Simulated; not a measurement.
# Simulated STM of Pt(100)-c(2x2)-Na, hollow site

What would an STM show on Pt(100)-c(2x2)-Na, hollow site at several biases?

Method: plane-wave DFT, PBE-D3(BJ), built-in PAW, in the first sound run; inputs show where later runs differ.

### Step 1. The starting structure

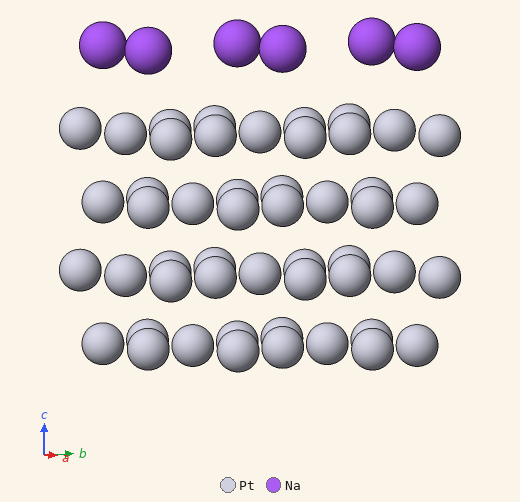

The starting structure, seen from the side, with the c axis up (platinum light grey, sodium purple). 2×2×1 cells are drawn. Some periodic images of atoms are drawn too.

The cell holds 9 atoms: 8 Pt and 1 Na. Cell: a = 3.920 Å, b = 3.920 Å, c = 25.256 Å, α = 90.0°, β = 90.0°, γ = 90.0°. Vacuum lies along c.

### Step 2. Relaxing the slab

The structure is relaxed first, because levels and dipoles at a surface follow the positions of the outer atoms.

Input file input.yaml:

```yaml
crystal:
  lattice:
    - [3.92, 0.0, 0.0]
    - [0.0, 3.92, 0.0]
    - [0.0, 0.0, 25.2556296008]
  atoms:
    - { symbol: Pt, position: [0.0, 0.5, 0.3365586261] }
    - { symbol: Pt, position: [0.5, 0.0, 0.3365586261] }
    - { symbol: Pt, position: [0.0, 0.0, 0.4141650858] }
    - { symbol: Pt, position: [0.5, 0.5, 0.4141650858] }
    - { symbol: Pt, position: [0.0, 0.5, 0.4917715454] }
    - { symbol: Pt, position: [0.5, 0.0, 0.4917715454] }
    - { symbol: Pt, position: [0.0, 0.0, 0.5693780051] }
    - { symbol: Pt, position: [0.5, 0.5, 0.5693780051] }
    - { symbol: Na, position: [0.5, 0.0, 0.6634413739] }
kpoints:
  mp_grid: { grid: [7, 7, 1] }
hamiltonian:
  xc: pbe
  dispersion: d3bj
scf:
  occupations: { method: fermi_dirac, width: 0.1 }
  convergence: { dr2_threshold: 1.0e-08 }
efield:
  axis: 3
  dipole_correction: true
  ramp_position: 0.97
  ramp_width: 0.06
relax:
  f_tol: 0.015
  max_steps: 90
  constraints: [{ sites: [0, 1, 2, 3] }]
output:
  write_potential: true
  write_density: true
  volumetric_format: npy
```

Command:

```console
> dft run input.yaml --threads 4 --pin off --max-ram 6144MiB --backend cpu --events-out ev --progress --plain --runs-dir out
```

Numbers of over 12 decimals in the logs are rounded to 6 here.

What it wrote:

```text
Engine: dft, aarch64-unknown-linux-gnu
Pseudopotentials: kind: paw
Pseudopotential: Pt, paw, valence charge 18, recommended cutoff 420 eV (normal), Pt.paw
Pseudopotential: Na, paw, valence charge 9, recommended cutoff 420 eV (normal), Na.paw
Functional definition: PBE
  parameter kappa = 0.804
  parameter beta = 0.066725
  exchange = pbe_x(kappa = kappa, mu = beta*pi^2/3)
  correlation = pbe_c(beta = beta)
Crystal: 9 atoms, lattice volume = 388.088 Å³
Basis set: ecut = 420 eV, 7645 PW (Γ), exchange–correlation on 54×54×360 points (8 copies of the dense FFT grid, shifted against one another)
Bands: 92, of which v1, the nominal top of the filled ones, is band 77 counted from 1 (76 counted from 0)
Symmetry: 8 space group operations
Space group: P4mm (ITA 99), of the structure as read, at distance tolerance 7.3e-5 Å
k-points: 10 of 49
Non-local potential: Pt, projectors of the file, l = 0: 3, l = 1: 2, l = 2: 2, l = 3: 1
Non-local potential: Na, projectors of the file, l = 0: 3, l = 1: 2, l = 2: 1
PAW form: soft (Blöchl's): semilocal exchange-correlation on the pseudo side does not see the compensation charge
PAW one-centre angular grid: Pt, 590 points (default); XC on 64 Gauss nodes
PAW one-centre angular grid: Na, 110 points (default); XC on 64 Gauss nodes
Initial density: superposition of atomic densities (neutral atoms: chi_scale 0, normalization atom), corrected by the library's trained network
Initial wavefunctions: pseudopotential atomic-orbital guess
Functional: x = pbe(κ = 0.804, μ = 0.219515), c = pbe(β = 0.066725)
SCF iter   1: F=—  HF=-101673.322510 eV  |F-HF|=—  |Δ(HF+E_count)|=         —  Δρ=9.76e-3  dr2=4.18e0  ethr=1.77e-3  p=0.276 e·Å  D=1.29e-1 V/Å  ΔV_dip=-3.25 eV  dr2_dipole=6.46e-1  V_vac-E_F(+/−)=1.94/5.19 eV  ⟨swp⟩=7.6  Hψ=3752  notcnv=0  defer=16
efield: sawtooth ramp at fractional position 0.9700 (set: `efield.ramp_position`, or a place that a band, a saddle search or an elastic batch's reference lends), width 0.0600; the density the first Hamiltonian is built on has a dipole p = 0.276 e·Å; the dipole correction subtracts the counter field D = 1.29e-1 V/Å, which shifts the + side's vacuum level by -3.25 eV against the − side's; the planar-averaged density in the ramp window peaks in size at 1.4e-5 e/Å³
preconditioner: auto → LDOS  [metal: Δε(μ)=0.037 eV  Ē_g=7.858 eV  σ=0.100 eV  W_gap=0.09  n_scr=90 (ndim 8)  ℏωp=17.6 eV  f_vac=0.590  D(μ)=14.36/eV (n_scr^D=132)  β→1.0]
SCF iter   2: F=—  HF=-101673.255768 eV  |F-HF|=—  |Δ(HF+E_count)|=   6.67e-2  Δρ=3.33e-3  dr2=2.04e-1  ethr=1.77e-3  p=0.298 e·Å  D=1.39e-1 V/Å  ΔV_dip=-3.51 eV  dr2_dipole=2.58e-2  V_vac-E_F(+/−)=2.13/5.64 eV  ⟨swp⟩=2.0  Hψ=1134  notcnv=0  defer=32
SCF iter   3: F=—  HF=-101673.258317 eV  |F-HF|=—  |Δ(HF+E_count)|=   2.55e-3  Δρ=1.88e-3  dr2=7.22e-2  ethr=1.33e-4  p=0.288 e·Å  D=1.34e-1 V/Å  ΔV_dip=-3.39 eV  dr2_dipole=6.90e-4  V_vac-E_F(+/−)=2.19/5.57 eV  ⟨swp⟩=2.0  Hψ=1366  notcnv=0  defer=32
SCF iter   4: F=—  HF=-101673.250321 eV  |F-HF|=—  |Δ(HF+E_count)|=   8.00e-3  Δρ=5.96e-4  dr2=5.15e-3  ethr=4.72e-5  p=0.294 e·Å  D=1.37e-1 V/Å  ΔV_dip=-3.46 eV  dr2_dipole=4.88e-4  V_vac-E_F(+/−)=2.20/5.66 eV  ⟨swp⟩=2.0  Hψ=1356  notcnv=0  defer=32
SCF iter   5: F=—  HF=-101673.250152 eV  |F-HF|=—  |Δ(HF+E_count)|=   1.69e-4  Δρ=2.99e-4  dr2=2.00e-3  ethr=3.37e-6  p=0.292 e·Å  D=1.36e-1 V/Å  ΔV_dip=-3.44 eV  dr2_dipole=8.64e-5  V_vac-E_F(+/−)=2.22/5.66 eV  ⟨swp⟩=2.3  Hψ=1397  notcnv=0  defer=32
SCF iter   6: F=—  HF=-101673.250038 eV  |F-HF|=—  |Δ(HF+E_count)|=   1.14e-4  Δρ=1.14e-4  dr2=3.76e-4  ethr=1.31e-6  p=0.292 e·Å  D=1.36e-1 V/Å  ΔV_dip=-3.43 eV  dr2_dipole=6.58e-6  V_vac-E_F(+/−)=2.23/5.66 eV  ⟨swp⟩=1.4  Hψ=920  notcnv=0  defer=32
SCF iter   7: F=—  HF=-101673.250029 eV  |F-HF|=—  |Δ(HF+E_count)|=   8.55e-6  Δρ=3.40e-5  dr2=8.53e-6  ethr=2.46e-7  p=0.292 e·Å  D=1.36e-1 V/Å  ΔV_dip=-3.43 eV  dr2_dipole=6.59e-7  V_vac-E_F(+/−)=2.24/5.67 eV  ⟨swp⟩=2.0  Hψ=1180  notcnv=0  defer=32
SCF iter   8: F=—  HF=-101673.249113 eV  |F-HF|=—  |Δ(HF+E_count)|=   9.16e-4  Δρ=1.13e-5  dr2=1.03e-6  ethr=5.58e-9  p=0.291 e·Å  D=1.36e-1 V/Å  ΔV_dip=-3.43 eV  dr2_dipole=1.26e-7  V_vac-E_F(+/−)=2.24/5.67 eV  ⟨swp⟩=2.6  Hψ=1444  notcnv=0  defer=32
SCF iter   9: F=—  HF=-101673.249114 eV  |F-HF|=—  |Δ(HF+E_count)|=   3.68e-7  Δρ=5.42e-6  dr2=5.04e-7  ethr=6.75e-10  p=0.291 e·Å  D=1.36e-1 V/Å  ΔV_dip=-3.43 eV  dr2_dipole=4.22e-10  V_vac-E_F(+/−)=2.24/5.67 eV  ⟨swp⟩=3.1  Hψ=1549  notcnv=0  defer=32
SCF iter  10: F=—  HF=-101673.249114 eV  |F-HF|=—  |Δ(HF+E_count)|=   1.52e-8  Δρ=3.13e-6  dr2=9.36e-8  ethr=3.30e-10  p=0.291 e·Å  D=1.36e-1 V/Å  ΔV_dip=-3.43 eV  dr2_dipole=6.79e-9  V_vac-E_F(+/−)=2.24/5.67 eV  ⟨swp⟩=2.1  Hψ=1307  notcnv=0  defer=32
SCF iter  11: F=—  HF=-101673.249114 eV  |F-HF|=—  |Δ(HF+E_count)|=   3.99e-8  Δρ=1.06e-6  dr2=1.87e-8  ethr=6.12e-11  p=0.291 e·Å  D=1.36e-1 V/Å  ΔV_dip=-3.43 eV  dr2_dipole=4.58e-9  V_vac-E_F(+/−)=2.24/5.67 eV  ⟨swp⟩=2.6  Hψ=1371  notcnv=0  defer=32
SCF iter  12: F=-101673.249114 eV  HF=-101673.249114 eV  |F-HF|=2.85e-9  |Δ(HF+E_count)|=   9.18e-9  Δρ=5.08e-7  dr2=4.39e-9  ethr=6.54e-12  p=0.291 e·Å  D=1.36e-1 V/Å  ΔV_dip=-3.43 eV  dr2_dipole=1.16e-9  V_vac-E_F(+/−)=2.24/5.67 eV  ⟨swp⟩=9.3  Hψ=5987  notcnv=0
SCF 1 converged in 12 iterations: F = -101673.249114 eV  dr2 = 4.39e-9
  greatest PAW one-centre occupation: 1.000 electrons in one spin orbital (limit 2), on the Pt atom at site 4 (counted from 0), in its partial waves of l = 0
relax step   1: F+E_penalty+E_count = -101673.24911389 eV  Δ(F+E_penalty+E_count) = +0.000e0 eV  max|allowed force component| = 5.921e-1 eV/Å  Δτ_max = 0.0000 Å  (12 SCF iters, accepted)
Initial density: handed on by an earlier stage of this run
Initial wavefunctions: those handed on with the density
iter 1 solved again at ethr=1.02e-4 eV; its pass at ethr=3.10e-3 eV (dr2=1.56e-1 eV) is discarded
SCF iter   1: F=—  HF=-101673.316701 eV  |F-HF|=—  |Δ(HF+E_count)|=         —  Δρ=2.23e-3  dr2=1.76e-1  ethr=1.02e-4  p=0.291 e·Å  D=1.36e-1 V/Å  ΔV_dip=-3.43 eV  dr2_dipole=2.80e-2  V_vac-E_F(+/−)=2.26/5.68 eV  ⟨swp⟩=1.2  Hψ=2683  notcnv=0  defer=34
[...]
SCF iter  10: F=—  HF=-101673.321970 eV  |F-HF|=—  |Δ(HF+E_count)|=   1.81e-8  Δρ=1.57e-6  dr2=3.00e-8  ethr=4.48e-11  p=0.316 e·Å  D=1.47e-1 V/Å  ΔV_dip=-3.72 eV  dr2_dipole=7.27e-10  V_vac-E_F(+/−)=1.95/5.66 eV  ⟨swp⟩=2.1  Hψ=1305  notcnv=0  defer=34
SCF iter  11: F=-101673.321970 eV  HF=-101673.321970 eV  |F-HF|=1.35e-9  |Δ(HF+E_count)|=   1.10e-8  Δρ=8.18e-7  dr2=6.29e-9  ethr=6.54e-12  p=0.316 e·Å  D=1.47e-1 V/Å  ΔV_dip=-3.72 eV  dr2_dipole=5.34e-11  V_vac-E_F(+/−)=1.95/5.66 eV  ⟨swp⟩=8.0  Hψ=6363  notcnv=0
SCF 3 converged in 11 iterations: F = -101673.321970 eV  dr2 = 6.29e-9
relax step   3: F+E_penalty+E_count = -101673.32196956 eV  Δ(F+E_penalty+E_count) = -1.148e-2 eV  max|allowed force component| = 1.558e-1 eV/Å  Δτ_max = 0.1655 Å  (11 SCF iters, accepted)
[...]
relax step   4: F+E_penalty+E_count = -101673.32678022 eV  Δ(F+E_penalty+E_count) = -4.811e-3 eV  max|allowed force component| = 1.625e-2 eV/Å  Δτ_max = 0.0663 Å  (10 SCF iters, accepted)
SCF iter   1: F=—  HF=-101673.327847 eV  |F-HF|=—  |Δ(HF+E_count)|=         —  Δρ=1.72e-4  dr2=2.45e-4  ethr=3.41e-6  p=0.313 e·Å  D=1.46e-1 V/Å  ΔV_dip=-3.69 eV  dr2_dipole=3.69e-6  V_vac-E_F(+/−)=1.98/5.67 eV  ⟨swp⟩=2.1  Hψ=1639  notcnv=0  defer=31
efield: sawtooth ramp at fractional position 0.9700 (set: `efield.ramp_position`, or a place that a band, a saddle search or an elastic batch's reference lends), width 0.0600; the density the first Hamiltonian is built on has a dipole p = 0.313 e·Å; the dipole correction subtracts the counter field D = 1.46e-1 V/Å, which shifts the + side's vacuum level by -3.69 eV against the − side's; the planar-averaged density in the ramp window peaks in size at 4.3e-6 e/Å³
preconditioner: auto → LDOS  [metal: Δε(μ)=0.041 eV  Ē_g=7.919 eV  σ=0.100 eV  W_gap=0.10  n_scr=90 (ndim 8)  ℏωp=17.6 eV  f_vac=0.594  D(μ)=14.47/eV (n_scr^D=132)  β→1.0]
SCF iter   2: F=—  HF=-101673.327843 eV  |F-HF|=—  |Δ(HF+E_count)|=   3.60e-6  Δρ=9.92e-5  dr2=6.73e-5  ethr=1.60e-7  p=0.313 e·Å  D=1.46e-1 V/Å  ΔV_dip=-3.69 eV  dr2_dipole=2.33e-8  V_vac-E_F(+/−)=1.98/5.67 eV  ⟨swp⟩=2.0  Hψ=1562  notcnv=0  defer=31
SCF iter   3: F=—  HF=-101673.327829 eV  |F-HF|=—  |Δ(HF+E_count)|=   1.40e-5  Δρ=3.89e-5  dr2=3.82e-5  ethr=4.40e-8  p=0.313 e·Å  D=1.46e-1 V/Å  ΔV_dip=-3.69 eV  dr2_dipole=4.26e-6  V_vac-E_F(+/−)=1.98/5.67 eV  ⟨swp⟩=2.4  Hψ=1468  notcnv=0  defer=31
SCF iter   4: F=—  HF=-101673.327816 eV  |F-HF|=—  |Δ(HF+E_count)|=   1.26e-5  Δρ=2.24e-5  dr2=1.19e-5  ethr=2.50e-8  p=0.313 e·Å  D=1.46e-1 V/Å  ΔV_dip=-3.69 eV  dr2_dipole=1.34e-6  V_vac-E_F(+/−)=1.98/5.67 eV  ⟨swp⟩=2.0  Hψ=1093  notcnv=0  defer=31
SCF iter   5: F=—  HF=-101673.326851 eV  |F-HF|=—  |Δ(HF+E_count)|=   9.65e-4  Δρ=8.69e-6  dr2=2.27e-6  ethr=7.80e-9  p=0.313 e·Å  D=1.46e-1 V/Å  ΔV_dip=-3.69 eV  dr2_dipole=1.16e-7  V_vac-E_F(+/−)=1.98/5.67 eV  ⟨swp⟩=2.0  Hψ=1240  notcnv=0  defer=31
SCF iter   6: F=—  HF=-101673.326851 eV  |F-HF|=—  |Δ(HF+E_count)|=   3.93e-8  Δρ=3.30e-6  dr2=2.77e-7  ethr=1.48e-9  p=0.313 e·Å  D=1.46e-1 V/Å  ΔV_dip=-3.69 eV  dr2_dipole=1.15e-10  V_vac-E_F(+/−)=1.98/5.67 eV  ⟨swp⟩=2.0  Hψ=1246  notcnv=0  defer=31
SCF iter   7: F=—  HF=-101673.326851 eV  |F-HF|=—  |Δ(HF+E_count)|=   2.13e-8  Δρ=1.41e-6  dr2=4.12e-8  ethr=1.81e-10  p=0.313 e·Å  D=1.46e-1 V/Å  ΔV_dip=-3.69 eV  dr2_dipole=6.16e-9  V_vac-E_F(+/−)=1.98/5.67 eV  ⟨swp⟩=1.6  Hψ=973  notcnv=0  defer=31
SCF iter   8: F=-101673.326851 eV  HF=-101673.326851 eV  |F-HF|=8.73e-10  |Δ(HF+E_count)|=   1.21e-8  Δρ=4.84e-7  dr2=2.37e-9  ethr=6.54e-12  p=0.313 e·Å  D=1.46e-1 V/Å  ΔV_dip=-3.69 eV  dr2_dipole=6.01e-10  V_vac-E_F(+/−)=1.98/5.67 eV  ⟨swp⟩=9.4  Hψ=5991  notcnv=0
SCF 5 converged in 8 iterations: F = -101673.326851 eV  dr2 = 2.37e-9
relax step   5: F+E_penalty+E_count = -101673.32685126 eV  Δ(F+E_penalty+E_count) = -7.103e-5 eV  max|allowed force component| = 7.356e-4 eV/Å  Δτ_max = 0.0072 Å  (8 SCF iters, accepted)
NSCF: frozen V_eff on 10 k-points
the band table was solved once a step of the walk had ended and its energy, with any forces and stress, was formed, with the checks that follow a solve (4602 applications of the Hamiltonian). They found nothing against the state; the energy, forces and stress were not computed again (output.eigenvalues in the input reference)
WARN: The output density's exchange-correlation potential varies sharply where the density is thin. Do not read a vacuum level from v_tot or v_xc, or from such a field of the output density. On a cell that repeats whose density bears no net charge and no dipole along the vacuum's axis use v_es (v_loc + v_h of the components); under efield.dipole_correction with no amplitude use v_es + v_field, which holds any externa [...]
SCF converged after 8 iterations
Free energy (F): -101673.326851 eV
Harris-Foulkes:  -101673.326851 eV  (|F-HF|=8.73e-10)
Internal energy: -101672.871141 eV  (E = F + TS)
E sigma→0 (E₀):  -101673.098996 eV
Entropy (-TS):   -0.455710 eV (-50.634 meV/atom)
Fermi energy:    5.044533 eV
Dipole field:    D = 0.146068 V/Å  (p = 0.313274 e·Å, saw-weighted, corrected)
Work function:   Φ+ = 1.9777 eV   Φ− = 5.6668 eV
Levels:          The Fermi level and band energies are counted from a zero that moves with the ramp; work functions are not
--- Per-component energies (eV) ---
  E_band       = -3820.744148
  E_kinetic    = 5218.697482
  E_local      = -268546.752061  (includes V_loc(G=0)·N_el)
  E_nonlocal   = 1716.116678
  E_hartree    = 131294.081666
  E_xc         = -2129.442827
  E_vxc        = -2467.420708  (∫ρ·V_xc dr)
  E_paw        = -75895.936337  (= ΣΔE_a)
  E_vpaw       = -2349.341804  (= ΣTr[D̂ρ^β])
  E_aug_tail   = 0.001582  (compensation charges beyond the density's cutoff)
  E_efield     = 0.022880  (sawtooth field / dipole correction)
  E_vefield    = 19.798814  (∫n·V_field dr)
  E_ewald      = 106675.109816
  E_disp       = -4.770020  (pairwise vdW)
  E_smearing   = -0.455710  (= −TS)
  E_closure    = -0.000000  (closes the sum)
  Σ components = -101673.326851   (vs F -101673.326851, Δ=0.00e0)
--- Forces (eV/Å), atoms counted from 1 ---
  atom   1  Pt     0.00000000     0.00000000     0.10812676
  atom   2  Pt    -0.00000000     0.00000000     0.12451799
  atom   3  Pt    -0.00000000     0.00000000    -0.11603937
  atom   4  Pt     0.00000000     0.00000000    -0.11603937
  atom   5  Pt     0.00000000     0.00000000    -0.00041831
  atom   6  Pt     0.00000000     0.00000000    -0.00073565
  atom   7  Pt     0.00000000     0.00000000     0.00048801
  atom   8  Pt     0.00000000     0.00000000     0.00048801
  atom   9  Na    -0.00000000     0.00000000    -0.00036355
  max |Σ_I F_I| component: 2.45e-5 eV/Å
--- Band table (eV; the first three rows and the last of 10) ---
  k-point 0: bands = [... 73 lower, 5.1819, 5.2860, 5.2860, 5.5494, 5.5701, 5.5786, 6.0935, 6.1585, ... 11 higher]
  k-point 1: bands = [... 73 lower, 4.8560, 4.9457, 5.2016, 5.2659, 5.2683, 5.5635, 5.7336, 6.0921, ... 11 higher]
  k-point 2: bands = [... 73 lower, 4.4184, 4.4835, 4.7405, 4.9807, 5.1199, 5.2200, 5.2429, 5.8949, ... 11 higher]
  k-point 9: bands = [... 73 lower, 4.7972, 4.8666, 5.0078, 5.0606, 5.6175, 6.1800, 6.4446, 6.5398, ... 11 higher]
--- Relaxed structure (5 steps of the walk, 5 accepted, 0 SCFs on fresh bases) ---
  F+E_penalty+E_count = -101673.32685126 eV   max|allowed force component| = 7.356e-4 eV/Å
  atoms:
    - { symbol: Pt, position: [0.0, 0.5, 0.3365586261] }
    - { symbol: Pt, position: [0.5, 0.0, 0.3365586261] }
    - { symbol: Pt, position: [0.0, 0.0, 0.4141650858] }
    - { symbol: Pt, position: [0.5, 0.5, 0.4141650858] }
    - { symbol: Pt, position: [0, 0.5, 0.492210] }
    - { symbol: Pt, position: [0.5, 0.0, 0.491767] }
    - { symbol: Pt, position: [0, 0.0, 0.569897] }
    - { symbol: Pt, position: [0.5, 0.5, 0.569897] }
    - { symbol: Na, position: [0.5, 0.0, 0.654618] }
```

Run time: 85 s. Hardware: 4 threads of Arm Neoverse N1, shared host; peak memory 1.1 GiB.

The steps of the relaxation:

```tsv
step	energy less that of the first step (eV)	largest force component (eV/Å)
1	0.0000	0.5921
2	-0.0614	0.3021
3	-0.0729	0.1558
4	-0.0777	0.0163
5	-0.0777	0.0007
```

The run keeps the 8 symmetry operations that it works with, so distortions that break them were not tested.

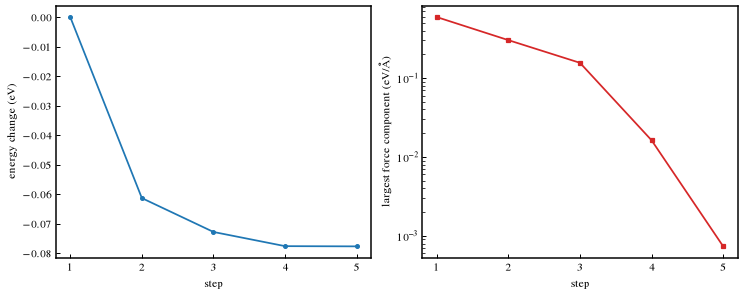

Energy and largest force along the relaxation.

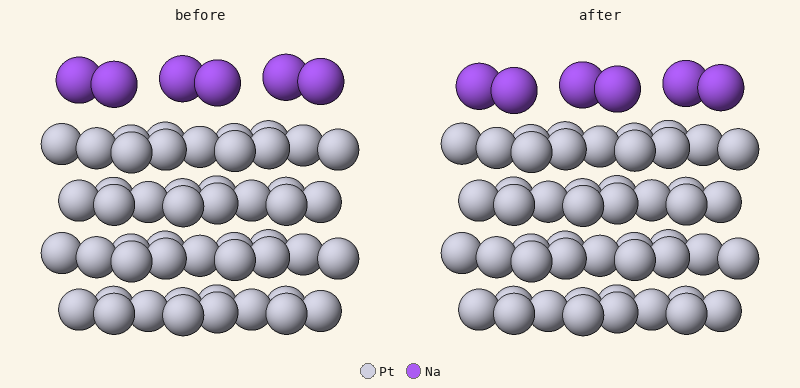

Before and after, at one scale.

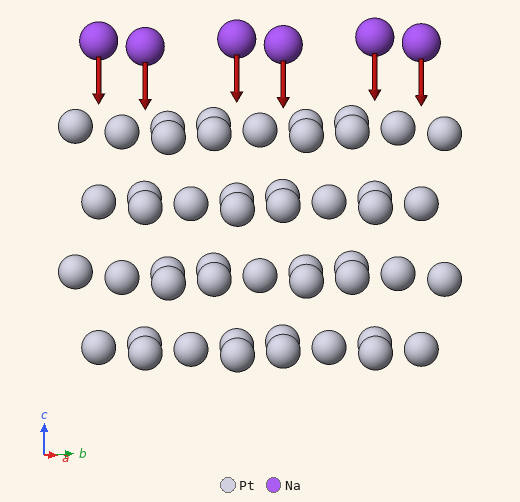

Displacements in the relaxation, exaggerated; the longest in the cell stands for 0.22 Å. 2×2×1 cells are drawn. Some periodic images of atoms are drawn too.

The atoms that moved most (Å):

```tsv
atom	dx	dy	dz	length
Na9	0.000	0.000	-0.223	0.223
Pt7	0.000	0.000	0.013	0.013
Pt8	0.000	0.000	0.013	0.013
Pt5	0.000	0.000	0.011	0.011
```

This step gave:

```yaml
energy_at_zero_smearing: -101673.0990 eV
work_function_upper_face: 1.978 eV
work_function_lower_face: 5.667 eV
dipole_along_the_normal: 0.3133 e·Å
step_between_the_vacuum_levels: -3.689 eV
```

The relaxation took 5 steps and lowered the energy by 0.078 eV; the largest force on the free atoms ends at 7.4e-4 eV/Å.

The work function of the upper face is 1.98 eV.

(Continued in part 2 of 3.)

[Logs are printed without paths, hosts, clocks, repeated set-up lines and the standing remarks that a program may print on its own settings, such as how far it seeks lower states.]

[Hosts, paths, dates, database ids (printed as entryN), source tags and the programs' standing remarks are cut or masked in the printed files.]
